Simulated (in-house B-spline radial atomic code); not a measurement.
Lr⁶⁺ (Z = 103, 97 electrons) in the configuration [Rn] 5f11 (open shells shared over both j by 2j + 1). Method: Dirac-Coulomb BP86, spherical fractional occupations, Fermi nucleus, basis-set limit; computed with an in-house B-spline radial code.

Wanted: the electron density ρ(r) on a logarithmic scale.

The density falls from 1.1×10⁷ electrons/bohr³ at the inner end (r = 0.00019 bohr) to 0.001 at r = 2.86 bohr, a common measure of the size of an atom or ion. The steps in the slope mark the shells; the radial density has its minima at 0.015, 0.063, 0.18 and 0.51 bohr.

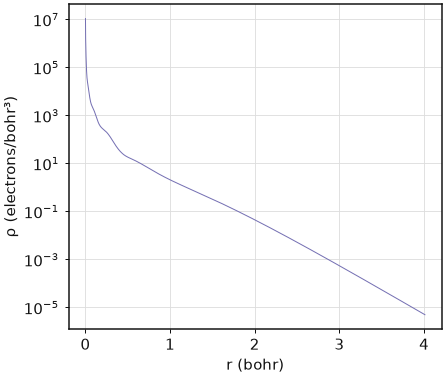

Time and hardware: the calculation behind this took 2.8 s on one thread (processor not recorded).
